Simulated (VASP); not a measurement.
# Gap of CdSe, level by level

Wanted: bands and gap of CdSe from one functional after another. The levels: LDA, PBE, r2SCAN, TB-mBJ, AM05, HSE06, r2SCAN0, HSEsol, r2SCANh, r2SCAN-EpsX, PBE + SOC, HSE06 + SOC and TB-mBJ + SOC. LASPH is on for some levels and off for others; the table marks which. The start is a computed cell from the Materials Project.

Program: VASP 6.6.1. Level of theory: LDA; plane waves and PAW (Cd, Se), in the first sound run; inputs show where later runs differ. Results are calculated unless marked as measured.

## 1. Set-up

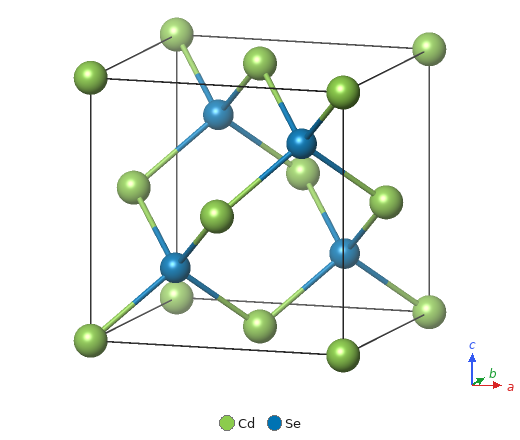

The cell as given, slightly off an axis (cadmium green, selenium blue). This picture shows the conventional cell, with its axes. Bonds to atoms that aren't drawn are left out. Some periodic images of atoms are drawn too.

## 2. Bands with LDA, k 4×4×4

Levels along the symmetry lines show where the bands peak and cross; KPOINTS_OPT computes them in the converged potential. LDA, the lowest rung, knows the local density alone.

The input, INCAR:

```
SYSTEM = CdSe
PREC = Accurate
ENCUT = 400
EDIFF = 1E-06
NELM = 100
ISMEAR = 0
SIGMA = 0.02
LREAL = .FALSE.
ALGO = Normal
GGA = CA
NBANDS = 21
LORBIT = 11
LWAVE = .FALSE.
LCHARG = .FALSE.
KPAR = 4
```

The input, POSCAR:

```
CdSe
1.0
    0.0000000000      3.0702711986      3.0702711986
    3.0702711986      0.0000000000      3.0702711986
    3.0702711986      3.0702711986      0.0000000000
Cd Se
1 1
Direct
    0.0000000000      0.0000000000      0.0000000000
    0.7500000000      0.7500000000      0.7500000000
```

The input, KPOINTS:

```
Automatic mesh
0
Gamma
4 4 4
0 0 0
```

The input, KPOINTS_OPT:

```
Line mode
16
Line-mode
Reciprocal
  0.00000000   0.00000000   0.00000000 GAMMA
  0.50000000   0.00000000   0.50000000 X

  0.50000000   0.00000000   0.50000000 X
  0.50000000   0.25000000   0.75000000 W

  0.50000000   0.25000000   0.75000000 W
  0.37500000   0.37500000   0.75000000 K

  0.37500000   0.37500000   0.75000000 K
  0.00000000   0.00000000   0.00000000 GAMMA

  0.00000000   0.00000000   0.00000000 GAMMA
  0.50000000   0.50000000   0.50000000 L

  0.50000000   0.50000000   0.50000000 L
  0.62500000   0.25000000   0.62500000 U

  0.62500000   0.25000000   0.62500000 U
  0.50000000   0.25000000   0.75000000 W

  0.50000000   0.25000000   0.75000000 W
  0.50000000   0.50000000   0.50000000 L

  0.50000000   0.50000000   0.50000000 L
  0.37500000   0.37500000   0.75000000 K

  0.62500000   0.25000000   0.62500000 U
  0.50000000   0.00000000   0.50000000 X
```

The projector-augmented-wave data sets are Cd and Se (PBE family, release 64).

Command:

```console
$ mpirun -np 4 vasp_std
```

Numbers of over 12 decimals in the logs are rounded to 6 here.

Log:

```text
[banner, memory and clock lines left out]
running    4 mpi-ranks, on    1 nodes
 distrk:  each k-point on    1 cores,    4 groups
 distr:  one band on    1 cores,    1 groups

 POSCAR found type information on POSCAR CdSe
 POSCAR found :  2 types and       2 ions
|                                                                             |
|               ----> ADVICE to this user running VASP <----                  |
|                                                                             |
|     You enforced a specific xc type in the INCAR file but a different       |
|     [... a line on the potential file left out ...]
|     I HOPE YOU KNOW WHAT YOU ARE DOING!                                     |
|                                                                             |

 LDA part: xc-table for (Slater(with rela. corr.)+CA(PZ))
 , standard interpolation
 POSCAR, INCAR and KPOINTS ok, starting setup
 FFT: planning ... GRIDC
 FFT: planning ... GRID_SOFT
 FFT: planning ... GRID
 WAVECAR not read
 entering main loop
       N       E                     dE             d eps       ncg     rms          rms(c)
DAV:   1     0.990783972111E+02    0.99078E+02   -0.73252E+03   352   0.628E+02
DAV:   2    -0.299271178524E+01   -0.10207E+03   -0.96000E+02   386   0.189E+02
DAV:   3    -0.715784530091E+01   -0.41651E+01   -0.41456E+01   401   0.398E+01
DAV:   4    -0.717426174469E+01   -0.16416E-01   -0.16415E-01   381   0.250E+00
DAV:   5    -0.717434415529E+01   -0.82411E-04   -0.82410E-04   399   0.161E-01    0.530E+00
DAV:   6    -0.674812774223E+01    0.42622E+00   -0.48766E-01   451   0.854E+00    0.440E+00
DAV:   7    -0.672300079869E+01    0.25127E-01   -0.11182E-01   396   0.186E+00    0.214E+00
DAV:   8    -0.671934655945E+01    0.36542E-02   -0.11959E-02   371   0.101E+00    0.204E-01
DAV:   9    -0.671904251218E+01    0.30405E-03   -0.10281E-03   401   0.360E-01    0.440E-02
DAV:  10    -0.671903272295E+01    0.97892E-05   -0.10587E-04   376   0.104E-01    0.366E-02
DAV:  11    -0.671903958487E+01   -0.68619E-05   -0.19979E-05   386   0.292E-02    0.173E-02
DAV:  12    -0.671903899997E+01    0.58490E-06   -0.11012E-06   317   0.115E-02
   1 F= -.67190390E+01 E0= -.67190390E+01  d E =-.316095E-16
 Start KPOINTS_OPT (optional k-point list driver)
k-point batch [1-8\160]
       N       E                     dE             ncg
DAV:   1     0.769146014222E+02   -0.68309E+03      336
DAV:   2    -0.746626704073E+03   -0.82354E+03      391
DAV:   3    -0.780661416276E+03   -0.34035E+02      401
DAV:   4    -0.780792981998E+03   -0.13157E+00      401
DAV:   5    -0.780793581900E+03   -0.59990E-03      396
DAV:   6    -0.780793587101E+03   -0.52012E-05      386
DAV:   7    -0.780793587151E+03   -0.49828E-07      279
[...]
k-point batch [153-160\160]
       N       E                     dE             ncg
DAV:   1    -0.457875293719E+02   -0.43652E+04      352
DAV:   2    -0.821168114712E+03   -0.77538E+03      376
DAV:   3    -0.851792841059E+03   -0.30625E+02      401
DAV:   4    -0.851917019082E+03   -0.12418E+00      396
DAV:   5    -0.851917689934E+03   -0.67085E-03      411
DAV:   6    -0.851917696880E+03   -0.69461E-05      396
DAV:   7    -0.851917696958E+03   -0.77686E-07      347
```

It took 6.6 s on 4 MPI ranks of Intel Xeon 6975P-C (Granite Rapids), shared host; peak memory 0.59 GiB; 25 s of CPU time.

Lines that name or quote the potential files are left out of all logs, and their timing lines are given in words.

OUTCAR, selected parts (step 2):

```text
ion  position               nearest neighbor table
   1  0.000  0.000  0.000-   2 2.66   2 2.66   2 2.66   2 2.66
   2  0.750  0.750  0.750-   1 2.66   1 2.66   1 2.66   1 2.66

  LATTYP: Found a face centered cubic cell.
 ALAT       =     6.1405423972

 Subroutine GETGRP returns: Found 24 space group operations
 (whereof 24 operations were pure point group operations)

The static configuration has the point symmetry T_d .

 Found      8 irreducible k-points:

   k-points           NKPTS =      8   k-points in BZ     NKDIM =      8   number of bands    NBANDS=     21

   dimension x,y,z NGX =    28 NGY =   28 NGZ =   28
   dimension x,y,z NGXF=    56 NGYF=   56 NGZF=   56

   ENCUT  =  400.0 eV  29.40 Ry    5.42 a.u.   7.08  7.08  7.08*2*pi/ulx,y,z

   NELECT =      18.0000    total number of electrons

 k-points in reciprocal lattice and weights: Automatic mesh
   0.00000000  0.00000000  0.00000000       0.016
   0.25000000  0.00000000  0.00000000       0.125
   0.50000000  0.00000000  0.00000000       0.062
   0.25000000  0.25000000  0.00000000       0.094
   0.50000000  0.25000000  0.00000000       0.375
  -0.25000000  0.25000000  0.00000000       0.188
   0.50000000  0.50000000  0.00000000       0.047
  -0.25000000  0.50000000  0.25000000       0.094

 average (electrostatic) potential at core
       1 -40.1372       2 -56.5346

 E-fermi :   0.6238

 k-point     1 :       0.0000    0.0000    0.0000
  band No.  band energies     occupation
    ...
      5      -7.0664      2.00000
      6      -7.0664      2.00000
      7       0.4541      2.00000
      8       0.4541      2.00000
      9       0.4541      2.00000
     10       0.7322      0.00000
     11       6.2113      0.00000
     12       6.2113      0.00000
     13       6.2113      0.00000
     14       9.7942      0.00000
    ...

 k-point     2 :       0.2500    0.0000    0.0000
  band No.  band energies     occupation
    ...
      5      -7.0646      2.00000
      6      -7.0646      2.00000
      7      -2.2406      2.00000
      8       0.0621      2.00000
      9       0.0621      2.00000
     10       2.4869      0.00000
     11       6.1735      0.00000
     12       6.7216      0.00000
     13       6.7216      0.00000
     14      10.2375      0.00000
    ...

 k-point     3 :       0.5000    0.0000    0.0000
  band No.  band energies     occupation
    ...
      5      -7.0446      2.00000
      6      -6.7926      2.00000
      7      -3.8877      2.00000
      8      -0.2746      2.00000
      9      -0.2746      2.00000
     10       2.5816      0.00000
     11       6.7265      0.00000
     12       6.7265      0.00000
     13       7.5486      0.00000
     14      10.1239      0.00000
    ...

  Total       -1.0661395     -1.0661395     -1.0661395      0.0000000      0.0000000      0.0000000
  in kB      -29.5096746    -29.5096746    -29.5096746      0.0000000      0.0000000      0.0000000
  external PRESSURE =     -29.5096746 kB  Pullay stress =       0.0000000 kB

  energy-cutoff  :      400.00
  volume of cell :       57.88
      direct lattice vectors                 reciprocal lattice vectors
     0.000000000  3.070271199  3.070271199    -0.162852063  0.162852063  0.162852063
     3.070271199  0.000000000  3.070271199     0.162852063 -0.162852063  0.162852063
     3.070271199  3.070271199  0.000000000     0.162852063  0.162852063 -0.162852063

 POSITION                                       TOTAL-FORCE (eV/Angst)
 -----------------------------------------------------------------------------------
      0.00000      0.00000      0.00000         0.000000      0.000000      0.000000
      4.60541      4.60541      4.60541        -0.000000     -0.000000     -0.000000
 -----------------------------------------------------------------------------------
    total drift:                                0.000000      0.000000     -0.000000

  FREE ENERGIE OF THE ION-ELECTRON SYSTEM (eV)
  ---------------------------------------------------
  free  energy   TOTEN  =        -6.7190390000 eV

  energy  without entropy=       -6.7190390000  energy(sigma->0) =       -6.71903900

 total charge
# of ion       s       p       d       tot
------------------------------------------
    1        0.446   0.307   9.549  10.302
    2        1.447   2.363   0.020   3.831
--------------------------------------------------
tot          1.893   2.670   9.569  14.132

[... 3 further parts left out ...]
```

Spin-orbit coupling is off here; it would split degenerate levels, and it lifts a valence top of Se p states by about 0.1 eV. The PAW data sets were made with PBE, though LDA sets exist; this is a small mismatch. At this level the cell is under a tension of 3.0 GPa, so at these settings it is away from equilibrium.

This step gave:

| Item | Value |
| --- | --- |
| SCF cycles | 12 |
| electrons | 18 |
| bands | 21 |
| irreducible k-points | 8 |
| symmetry operations | 24 |
| free energy (TOTEN) | -6.719 eV |
| Fermi energy | 0.6238 eV |
| pressure | -2.951 GPa |
| metallic | no |
| least gap on mesh and path | 0.2779 eV |
| least direct gap on mesh and path | 0.2780 eV |
| valence top at k | 0, 0, 0 |
| conduction bottom at k | 0, 0, 0 |
| least direct gap at k | 0, 0, 0 |

The electronic bands at the labelled points (eV, zero at the valence-band top; v1 is the highest filled band, c1 the lowest empty one):

```
    point     v4     v3     v2     v1    c1    c2    c3    c4
        Γ  -7.52   0.00   0.00   0.00  0.28  5.76  5.76  5.76
        X  -7.19  -4.06  -1.80  -1.80  2.95  3.55  8.73  9.83
        W  -7.07  -3.96  -2.19  -2.16  4.78  5.03  6.20  7.38
        K  -7.10  -4.00  -2.47  -1.48  3.50  4.93  7.97  8.34
        Γ  -7.52   0.00   0.00   0.00  0.28  5.76  5.76  5.76
        L  -7.25  -4.34  -0.73  -0.73  2.13  6.27  6.27  7.09
        U  -7.10  -4.00  -2.47  -1.48  3.50  4.93  7.97  8.34
        W  -7.07  -3.96  -2.19  -2.16  4.78  5.03  6.20  7.38
        L  -7.25  -4.34  -0.73  -0.73  2.13  6.27  6.27  7.09
        K  -7.10  -4.00  -2.47  -1.48  3.50  4.93  7.97  8.34
jump to U  -7.10  -4.00  -2.47  -1.48  3.50  4.93  7.97  8.34
        X  -7.19  -4.06  -1.80  -1.80  2.95  3.55  8.73  9.83
```

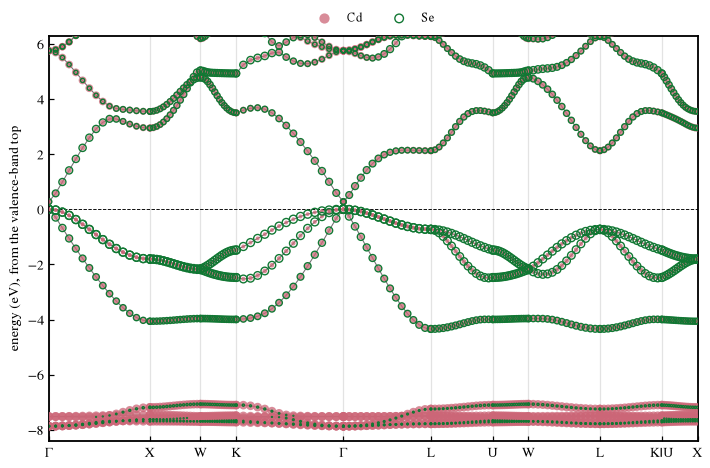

Electronic bands along the path; dots are coloured as in the legend, and their area grows with the weight.

The gap is 0.28 eV, direct at Γ.

## 3. Bands with PBE, k 4×4×4

This step: PBE; plane waves and PAW (Cd, Se) (VASP 6.6.1).

PBE, the usual starting point, adds the gradient of the density.

INCAR: that of step 2 with these lines changed.

```diff
@@ -9,3 +9,3 @@
 ALGO = Normal
-GGA = CA
+GGA = PE
 NBANDS = 21
```

POSCAR is that of step 2.

KPOINTS is that of step 2.

KPOINTS_OPT is that of step 2.

Command:

```console
$ mpirun -np 4 vasp_std
```

Log:

```text
[banner, memory and clock lines left out]
running    4 mpi-ranks, on    1 nodes
 distrk:  each k-point on    1 cores,    4 groups
 distr:  one band on    1 cores,    1 groups

 POSCAR found type information on POSCAR CdSe
 POSCAR found :  2 types and       2 ions
 LDA part: xc-table for (Slater+PW92), standard interpolation
 POSCAR, INCAR and KPOINTS ok, starting setup
 FFT: planning ... GRIDC
 FFT: planning ... GRID_SOFT
 FFT: planning ... GRID
 WAVECAR not read
 entering main loop
       N       E                     dE             d eps       ncg     rms          rms(c)
DAV:   1     0.100771952037E+03    0.10077E+03   -0.73640E+03   352   0.628E+02
DAV:   2    -0.166543276787E+01   -0.10244E+03   -0.96625E+02   386   0.190E+02
DAV:   3    -0.582197618903E+01   -0.41565E+01   -0.41383E+01   401   0.399E+01
DAV:   4    -0.583842109109E+01   -0.16445E-01   -0.16443E-01   371   0.251E+00
DAV:   5    -0.583850745121E+01   -0.86360E-04   -0.86359E-04   409   0.166E-01    0.594E+00
DAV:   6    -0.546258663634E+01    0.37592E+00   -0.36025E-01   401   0.663E+00    0.478E+00
DAV:   7    -0.543832682185E+01    0.24260E-01   -0.13111E-01   396   0.197E+00    0.203E+00
DAV:   8    -0.543946374813E+01   -0.11369E-02   -0.13392E-02   376   0.106E+00    0.273E-01
DAV:   9    -0.543975812340E+01   -0.29438E-03   -0.12588E-03   386   0.361E-01    0.555E-02
DAV:  10    -0.543981749150E+01   -0.59368E-04   -0.14428E-04   399   0.125E-01    0.474E-02
DAV:  11    -0.543987616052E+01   -0.58669E-04   -0.85189E-05   381   0.454E-02    0.187E-02
DAV:  12    -0.543987617314E+01   -0.12620E-07   -0.92763E-07   362   0.665E-03
   1 F= -.54398762E+01 E0= -.54398762E+01  d E =-.178953E-28
 Start KPOINTS_OPT (optional k-point list driver)
k-point batch [1-8\160]
       N       E                     dE             ncg
DAV:   1     0.123568059078E+03   -0.63643E+03      336
DAV:   2    -0.701755243102E+03   -0.82532E+03      391
DAV:   3    -0.736137461424E+03   -0.34382E+02      401
DAV:   4    -0.736270219303E+03   -0.13276E+00      401
DAV:   5    -0.736270851600E+03   -0.63230E-03      401
DAV:   6    -0.736270857301E+03   -0.57003E-05      391
DAV:   7    -0.736270857356E+03   -0.55810E-07      289
[...]
k-point batch [153-160\160]
       N       E                     dE             ncg
DAV:   1     0.159088447147E+01   -0.43178E+04      352
DAV:   2    -0.775670770258E+03   -0.77726E+03      376
DAV:   3    -0.806207505306E+03   -0.30537E+02      401
DAV:   4    -0.806333363158E+03   -0.12586E+00      391
DAV:   5    -0.806334076553E+03   -0.71339E-03      416
DAV:   6    -0.806334084218E+03   -0.76653E-05      386
DAV:   7    -0.806334084309E+03   -0.90622E-07      352
```

Wall time 7 s (4 MPI ranks); peak memory 0.59 GiB; 26 s of CPU time.

Parts of OUTCAR (step 3):

```text
The static configuration has the point symmetry T_d .

 Found      8 irreducible k-points:

   NELECT =      18.0000    total number of electrons

 E-fermi :   0.9009

 k-point     1 :       0.0000    0.0000    0.0000
  band No.  band energies     occupation
    ...
      5      -6.7801      2.00000
      6      -6.7801      2.00000
      7       0.7477      2.00000
      8       0.7477      2.00000
      9       0.7477      2.00000
     10       1.2802      0.00000
     11       6.6591      0.00000
     12       6.6591      0.00000
     13       6.6591      0.00000
     14      10.4044      0.00000
    ...

 k-point     2 :       0.2500    0.0000    0.0000
  band No.  band energies     occupation
    ...
      5      -6.7780      2.00000
      6      -6.7780      2.00000
      7      -1.8572      2.00000
      8       0.3659      2.00000
      9       0.3659      2.00000
     10       2.9781      0.00000
     11       6.6587      0.00000
     12       7.1627      0.00000
     13       7.1628      0.00000
     14      10.7762      0.00000
    ...

  Total        0.4987574      0.4987574      0.4987574     -0.0000000      0.0000000     -0.0000000
  in kB       13.8051044     13.8051044     13.8051044     -0.0000000      0.0000000     -0.0000000
  external PRESSURE =      13.8051044 kB  Pullay stress =       0.0000000 kB

 POSITION                                       TOTAL-FORCE (eV/Angst)
 -----------------------------------------------------------------------------------
      0.00000      0.00000      0.00000        -0.000000     -0.000000     -0.000000
      4.60541      4.60541      4.60541         0.000000      0.000000      0.000000
 -----------------------------------------------------------------------------------
    total drift:                                0.000001      0.000001      0.000001

  FREE ENERGIE OF THE ION-ELECTRON SYSTEM (eV)
  ---------------------------------------------------
  free  energy   TOTEN  =        -5.4398761731 eV

  energy  without entropy=       -5.4398761731  energy(sigma->0) =       -5.43987617

 total charge
# of ion       s       p       d       tot
------------------------------------------
    1        0.435   0.300   9.553  10.288
    2        1.440   2.394   0.020   3.854
--------------------------------------------------
tot          1.876   2.694   9.573  14.142

[... 8 parts as in an earlier step ...]

[... 5 further parts left out ...]
```

This step gave:

```yaml
free_energy_toten: -5.440 eV
fermi_energy: 0.9009 eV
pressure: 1.381 GPa
least_gap_on_mesh_and_path: 0.532 eV
least_direct_gap_on_mesh_and_path: 0.5324 eV
```

The electronic bands at the labelled points (eV, zero at the valence-band top; v1 is the highest filled band, c1 the lowest empty one):

```
    point     v4     v3     v2     v1    c1    c2    c3     c4
        Γ  -7.53   0.00   0.00   0.00  0.53  5.91  5.91   5.91
        X  -7.19  -3.97  -1.76  -1.76  3.17  3.71  8.98  10.03
        W  -7.08  -3.87  -2.14  -2.10  4.90  5.21  6.40   7.59
        K  -7.11  -3.90  -2.41  -1.44  3.69  5.08  8.19   8.51
        Γ  -7.53   0.00   0.00   0.00  0.53  5.91  5.91   5.91
        L  -7.25  -4.24  -0.71  -0.71  2.34  6.41  6.41   7.33
        U  -7.11  -3.90  -2.41  -1.44  3.69  5.08  8.19   8.51
        W  -7.08  -3.87  -2.14  -2.10  4.90  5.21  6.40   7.59
        L  -7.25  -4.24  -0.71  -0.71  2.34  6.41  6.41   7.33
        K  -7.11  -3.90  -2.41  -1.44  3.69  5.08  8.19   8.51
jump to U  -7.11  -3.90  -2.41  -1.44  3.69  5.08  8.19   8.51
        X  -7.19  -3.97  -1.76  -1.76  3.17  3.71  8.98  10.03
```

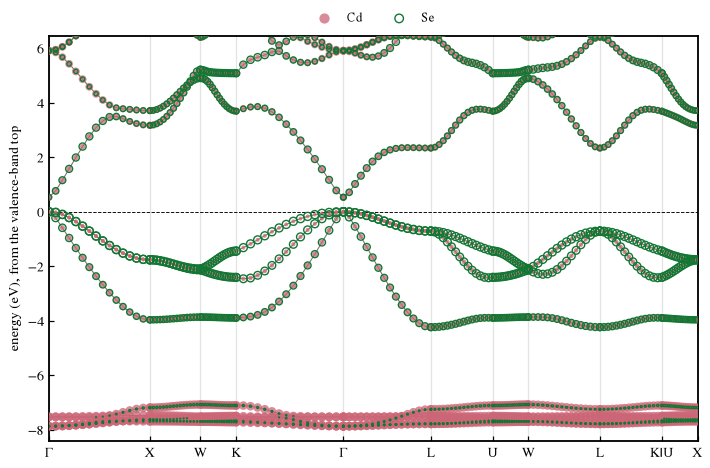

Electronic bands along the path; dots are coloured as in the legend, and their area grows with the weight.

The gap is 0.53 eV, direct at Γ. Against LDA that is +0.25 eV; the cost is about the same.

(Part 1 of 6 ends here.)

[Lines on the potential files, build, host, timing and source positions are cut from VASP's logs without a mark.]

[Logs are printed without paths, hosts, clocks, repeated set-up lines and the standing remarks that a program may print on its own settings, such as how far it seeks lower states.]

[Hosts, paths, dates, database ids (printed as entryN), source tags and the programs' standing remarks are cut or masked in the printed files.]

[A measured line is paired with the nearest computed mode of its activity, which favours agreement.]

[In band tables of VASP the shares of atoms and orbitals are scaled to a sum of 1 inside the atoms' spheres.]
